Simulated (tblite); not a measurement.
# GFN1-xTB run of CH3BN2O (SMILES C=NBN=O)

What is the energy difference between two shapes of CH3BN2O at GFN1-xTB? 

The calculation is run with tblite 0.8.0.

31 further runs of the same task are left out: 31 set aside as unsound or not needed.

## (1) Starting point

CH3BN2O has 8 atoms, charge 0, and is taken as a singlet. As SMILES, `C=NBN=O`. Geometry: optimised at GFN1-xTB. This is one conformer, not always the lowest.

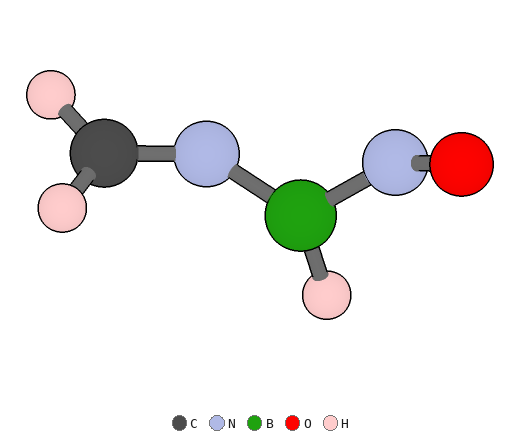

Viewed from a chosen angle; carbon dark grey, nitrogen light blue, boron green, oxygen red, hydrogen pink.

## (2) Vibrational wavenumbers at GFN1-xTB

Contents of geom.xyz:

```xyz
8
start geometry
C      0.386599     0.089707     1.626078
N     -0.318667    -0.061995     0.599318
B     -0.135583    -0.349862    -0.775459
N     -0.722726     0.445770    -1.757828
O     -0.480857     1.025954    -2.780886
H      1.480477     0.068473     1.631306
H     -0.082557     0.266558     2.591840
H     -0.126686    -1.484616    -1.134379
```

Contents of xtb_job.py:

```python
# GFN1-xTB harmonic vibrations
import json
import numpy as np
from tblite.interface import Calculator
from tblite.interface import symbols_to_numbers
from ase.data import atomic_masses

symbols = list(map(str, np.loadtxt("geom.xyz", skiprows=2, usecols=0, dtype=str, ndmin=1)))
numbers = np.array(symbols_to_numbers(symbols))
positions = np.loadtxt("geom.xyz", skiprows=2, usecols=(1, 2, 3), ndmin=2) / 0.529177210903

tb = Calculator("GFN1-xTB", numbers, positions, charge=0, uhf=0)
tb.set("verbosity", 0)
tb.set("accuracy", 0.01)
res = tb.singlepoint()
h = 0.005  # bohr
n = positions.size
H, D = np.zeros((n, n)), np.zeros((n, 3))
for a in range(n):
    g, d = [], []
    for sign in (1, -1):
        x = positions.ravel().copy()
        x[a] += sign * h
        tb.update(x.reshape(-1, 3))
        y = tb.singlepoint()
        g.append(y.get('gradient').ravel())
        d.append(y.get('dipole'))
    H[a], D[a] = (g[0] - g[1]) / (2 * h), (d[0] - d[1]) / (2 * h)
mass = np.repeat(atomic_masses[numbers], 3)
H = (H + H.T) / 2 / np.sqrt(np.outer(mass, mass))
# project out translations and rotations
com = positions - atomic_masses[numbers] @ positions / atomic_masses[numbers].sum()
T = [np.tile(v, len(numbers)) for v in np.eye(3)] + [np.cross(com, v).ravel() for v in np.eye(3)]
U, sv, _ = np.linalg.svd((np.array(T) * np.sqrt(mass)).T)
Q = U[:, (sv > 1e-3 * sv.max()).sum():]
w, V = np.linalg.eigh(Q.T @ H @ Q)
freq = np.sign(w) * np.sqrt(np.abs(w)) * 5140.487
inten = (((Q @ V).T / np.sqrt(mass)) @ D) ** 2
inten = inten.sum(axis=1) * 974.88
print(f"E = {res.get('energy'):.8f} Eh, max gradient {np.abs(res.get('gradient')).max():.2e} Eh/bohr")
print("mode   frequency/cm^-1   IR/(km/mol)")
for i, (v, s) in enumerate(zip(freq, inten), 1):
    print(f"{i:4d} {v:14.2f} {s:14.3f}")
zpe = freq[freq > 0].sum() / 2 / 219474.63
print(f"imaginary modes: {(freq < -10).sum()}, zero-point energy {zpe:.6f} Eh = {zpe * 2625.4996:.4f} kJ/mol")
out = {k: np.asarray(res.get(k)).tolist() for k in ("energy", "gradient", "charges", "dipole", "orbital-energies", "orbital-occupations")}
out.update(symbols=symbols, positions=(positions * 0.529177210903).tolist(), frequencies=freq.tolist(), intensities=inten.tolist(), zpe=zpe)
json.dump(out, open("results.json", "w"))
```

On the command line:

```console
$ python xtb_job.py
```

The log of the run:

```text
E = -16.07388656 Eh, max gradient 2.81e-05 Eh/bohr
mode   frequency/cm^-1   IR/(km/mol)
   1         100.91          2.066
   2         148.60         36.373
   3         249.09         12.449
   4         293.50          3.339
   5         448.26          5.357
   6         558.24          2.044
   7         693.12         14.493
   8         822.01         13.662
   9         923.80         10.467
  10         938.75         10.359
  11        1132.25         64.981
  12        1157.64         63.308
  13        1443.74          3.773
  14        1740.11        471.934
  15        1763.52        232.457
  16        2490.68         26.366
  17        2971.73         43.430
  18        3057.29         14.305
imaginary modes: 0, zero-point energy 0.047689 Eh = 125.2084 kJ/mol
```

Run time: 0.5 s. Hardware: 1 thread of Intel Xeon at 2.70GHz, shared host.

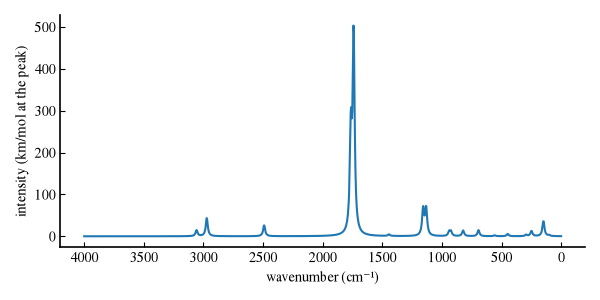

Harmonic infrared spectrum, unscaled, lines broadened by 10 cm⁻¹.

## (3) The distorted shape: energy and gradient at GFN1-xTB

Contents of run.py:

```python
import json
import numpy as np
from tblite.interface import Calculator

symbols = ["C", "N", "B", "N", "O", "H", "H", "H"]
numbers = np.array([6, 7, 5, 7, 8, 1, 1, 1])
positions = np.array([  # bohr
    [0.509085, 0.242612, 3.886573],
    [-0.599769, 0.938806, 1.916250],
    [-0.189691, -0.184003, -1.410832],
    [-1.239793, 0.802056, -3.431043],
    [-1.831220, 1.281064, -5.555814],
    [2.013798, -1.177649, 3.999277],
    [-0.031094, 1.106935, 5.667035],
    [0.990179, -1.973479, -2.000540],
])

tb = Calculator("GFN1-xTB", numbers, positions, charge=0, uhf=0)
tb.set("verbosity", 0)
tb.set("accuracy", 0.1)
tb.add("spin-polarization", 1.0)
result = tb.singlepoint()

print(f"E(total): {result.get('energy') * 627.5095:.8f} kcal/mol")
eps = np.atleast_2d(result.get("orbital-energies")) * 27.211386
occ = np.atleast_2d(result.get("orbital-occupations"))
filled = occ.sum(axis=0) if eps.shape[0] == 1 else occ[0]
homo = np.nonzero(filled > 0.5)[0].max()
print(f"HOMO {eps[0, homo]:.4f} eV")
if homo + 1 < eps.shape[1]:
    print(f"LUMO {eps[0, homo + 1]:.4f} eV, gap {eps[0, homo + 1] - eps[0, homo]:.4f} eV")
mu = result.get("dipole") * 2.541746
print(f"|mu|: {np.linalg.norm(mu):.4f} D, components " + " ".join(f"{c:.4f}" for c in mu))
q = result.get("charges")
g = result.get("gradient")
print("atom     charge      dE/dx        dE/dy        dE/dz   (Eh/bohr)")
for i, s in enumerate(symbols):
    print(f"{s:<2}{i + 1:<3} {q[i]:9.4f} {g[i, 0]:12.7f} {g[i, 1]:12.7f} {g[i, 2]:12.7f}")
print(f"gradient norm {np.linalg.norm(g):.6f} Eh/bohr")
out = {k: np.asarray(result.get(k)).tolist() for k in ("energy", "gradient", "charges", "dipole", "orbital-energies", "orbital-occupations")}
out.update(symbols=symbols, positions=(positions * 0.529177210903).tolist())
json.dump(out, open("results.json", "w"))
```

On the command line:

```console
$ python run.py
```

The log of the run:

```text
E(total): -10057.20925627 kcal/mol
HOMO -11.3412 eV
LUMO -9.8966 eV, gap 1.4446 eV
|mu|: 4.3107 D, components 2.1623 -1.8975 3.2103
atom     charge      dE/dx        dE/dy        dE/dz   (Eh/bohr)
C 1      0.1581   -0.0051016    0.0076743    0.0166623
N 2     -0.3347    0.0043104    0.0093531    0.0571063
B 3      0.2201   -0.0003492   -0.0136803   -0.0571685
N 4      0.2048   -0.0017722    0.0020355   -0.0013618
O 5     -0.3275    0.0026189   -0.0042137   -0.0051850
H 6      0.0231    0.0006720   -0.0002831   -0.0011201
H 7      0.0438    0.0001827   -0.0006725   -0.0001385
H 8      0.0122   -0.0005608   -0.0002134   -0.0087947
gradient norm 0.085591 Eh/bohr
```

Wall time 0.34 s (1 thread of Intel Xeon at 2.70GHz, shared host).

## (4) What came out

Level: GFN1-xTB.

| quantity | value |
| --- | --- |
| first shape: total energy | -16.07389 Eh |
| first shape: dipole moment | 3.94 D |
| first shape: HOMO energy | -10.72 eV |
| first shape: LUMO energy | -9.61 eV |
| first shape: HOMO–LUMO gap | 1.11 eV |
| first shape: largest force on an atom | 0.002 eV/Å |
| first shape: lowest harmonic wavenumber | 101 cm⁻¹ |
| first shape: highest harmonic wavenumber | 3057 cm⁻¹ |
| first shape: zero-point energy | 125.2 kJ/mol |
| distorted shape: total energy | -16.02718 Eh |
| distorted shape: dipole moment | 4.31 D |
| distorted shape: HOMO energy | -11.34 eV |
| distorted shape: LUMO energy | -9.90 eV |
| distorted shape: HOMO–LUMO gap | 1.44 eV |
| distorted shape: largest force on an atom | 3.023 eV/Å |
| energy change with the atoms displaced | 1.271 eV |

What this shows: With the atoms displaced the energy rises by 1.27 eV (29 kcal/mol). All 18 modes (first shape) are real, so the shape is a minimum at this level.
